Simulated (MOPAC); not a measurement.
# CH3ClSi (SMILES C[Si]Cl) at PM6-D3

Wanted: a structure relaxation of CH3ClSi. 

The calculation is run with MOPAC 23.2.5.

5 further runs of the same task are left out: 5 set aside as unsound or not needed.

**1. The system as given**

CH3ClSi has 6 atoms, charge 0, and is taken as a singlet. As SMILES, `C[Si]Cl`. All atoms were displaced at random from a relaxed shape. The run starts from this shape.

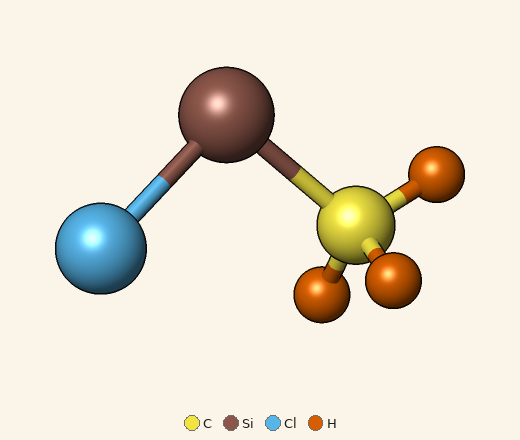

Viewed from a chosen angle; carbon yellow, silicon brown, chlorine blue, hydrogen orange.

**2. A geometry optimisation at PM6-D3**

Input file mol.mop:

```
CYCLES=300 BONDS GNORM=0.05 SINGLET DISP MULLIK PM6-D3 THREADS=1 AUX(PRECISION=6)
CH3ClSi, PM6-D3

C     -0.423761     0.357914    -0.174992
Si     0.223806    -0.644780     1.262536
Cl     1.854013    -1.526870     0.318424
H      0.339158     1.072714    -0.546348
H     -1.309051     0.944954     0.094074
H     -0.679194    -0.277145    -1.022513
```

Launch:

```console
$ mopac mol.mop
```

mol.out:

```text
MOPAC v23.2.5
PM6-D3 CALCULATION RESULTS
[...]
 *  GNORM      - EXIT WHEN GRADIENT NORM DROPS BELOW 0.050
[...]
           Empirical Formula: C H3 Si Cl  =     6 atoms
      MOLECULAR POINT GROUP   :   Cs
[...]
 CYCLE:     1 TIME:   0.008 TIME LEFT:  2.00D  GRAD.:    27.636 HEAT:  5.709472
[...]
 CYCLE:    23 TIME:   0.000 TIME LEFT:  2.00D  GRAD.:     0.036 HEAT:  3.117651
[...]
     SCF FIELD WAS ACHIEVED
[...]
                              SUM =          3.11765 KCAL/MOL = FINAL HEAT OF FORMATION
          TOTAL ENERGY            =       -490.27045 EV
          ELECTRONIC ENERGY       =      -1113.57656 EV
          CORE-CORE REPULSION     =        623.30611 EV
          COSMO AREA              =        111.57 SQUARE ANGSTROMS
          COSMO VOLUME            =        100.10 CUBIC ANGSTROMS
          GRADIENT NORM           =          0.03644          =       0.01488 PER ATOM
          IONIZATION POTENTIAL    =          7.761805 EV
          HOMO LUMO ENERGIES (EV) =         -7.762 -1.200
          NO. OF FILLED LEVELS    =          9
          MOLECULAR WEIGHT        =         78.5732         POINT GROUP:  Cs
[...]
                             CARTESIAN COORDINATES
   1    C       -0.576913033     0.481757736    -0.182228217
   2   Si        0.300501044    -0.624987668     1.057322456
   3   Cl        1.993395928    -1.692137541     0.478004496
   4    H        0.052618648     1.297771368    -0.568244628
   5    H       -1.445545056     0.947618819     0.317900709
   6    H       -0.958983478    -0.056685882    -1.062638731
           Empirical Formula: C H3 Si Cl  =     6 atoms
      MOLECULAR POINT GROUP   :   Cs
[...]
              NET ATOMIC CHARGES AND DIPOLE CONTRIBUTIONS
  ATOM NO.   TYPE          CHARGE      No. of ELECS.   s-Pop       p-Pop       d-Pop
    1          C          -0.802529        4.8025     1.09084     3.71169
    2         Si           0.442964        3.5570     1.83151     1.28999     0.43554
    3         Cl          -0.228545        7.2285     1.99405     5.23297     0.00152
    4          H           0.194154        0.8058     0.80585
    5          H           0.199833        0.8002     0.80017
    6          H           0.194123        0.8059     0.80588
 DIPOLE           X         Y         Z       TOTAL
 POINT-CHG.    -1.558     0.738     1.212     2.107
 HYBRID        -0.132     0.749    -1.805     1.958
 SUM           -1.690     1.486    -0.593     2.328
[...]
 * JOB ENDED NORMALLY *
[...]
```

It took 0.12 s on 1 thread of Arm Neoverse N1, shared host.

Steps, from the record of the run:

```csv
step,energy from the first frame kept (eV),largest force (eV/Å)
0,0.0000,0.8580
1,-0.0077,0.6958
2,-0.0288,0.3288
3,-0.0341,0.3925
4,-0.0427,0.5939
5,-0.0530,0.2526
6,-0.0604,0.1693
7,-0.0659,0.2759
8,-0.0757,0.3122
9,-0.0894,0.2635
10,-0.0981,0.1606
11,-0.1030,0.6046
12,-0.1096,0.1911
13,-0.1115,0.0433
14,-0.1119,0.0601
15,-0.1121,0.0376
16,-0.1122,0.0352
17,-0.1123,0.0283
18,-0.1123,0.0318
19,-0.1124,0.0157
20,-0.1124,0.0086
21,-0.1124,0.0045
22,-0.1124,0.0009
```

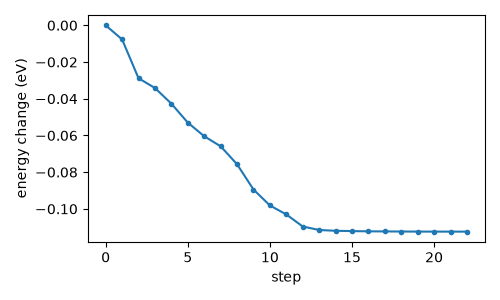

Energy along the run.

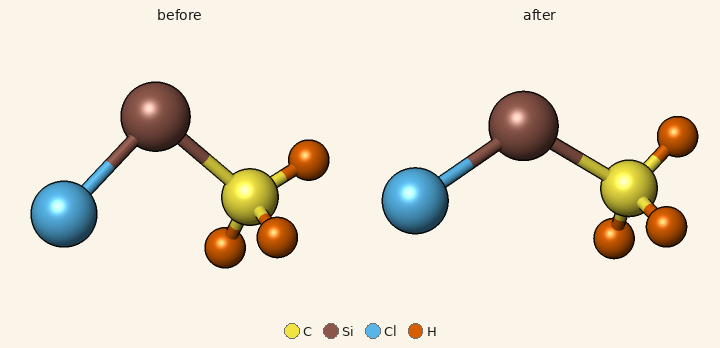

Before and after, at one scale.

After the run. Bond lengths: C1–Si2 1.879 Å, Si2–Cl3 2.083 Å, C1–H4 1.101 Å, C1–H5 1.105 Å, C1–H6 1.100 Å. Angles: C1–Si2–Cl3 119.8°, Si2–C1–H4 113.6°, Si2–C1–H5 108.5°, Si2–C1–H6 113.7°, H4–C1–H5 107.2°, H4–C1–H6 106.3°, H5–C1–H6 107.2°.

**3. Summary of results**

Level: PM6-D3.

```
               quantity         value
total energy at the end  -18.01711 Eh
          dipole moment        2.33 D
            HOMO energy      -7.76 eV
            LUMO energy      -1.20 eV
          HOMO–LUMO gap       6.56 eV
      dispersion energy  -1.97 kJ/mol
      heat of formation  3.1 kcal/mol
```

At the final geometry: Bond lengths: C1–Si2 1.879 Å, Si2–Cl3 2.083 Å, C1–H4 1.101 Å, C1–H5 1.105 Å, C1–H6 1.100 Å. Angles: C1–Si2–Cl3 119.8°, Si2–C1–H4 113.6°, Si2–C1–H5 108.5°, Si2–C1–H6 113.7°, H4–C1–H5 107.2°, H4–C1–H6 106.3°, H5–C1–H6 107.2°. The optimisation took 22 steps and changed the energy by -0.112 eV. Mulliken charges run from -1.02 on C1 to +0.63 on Si2.
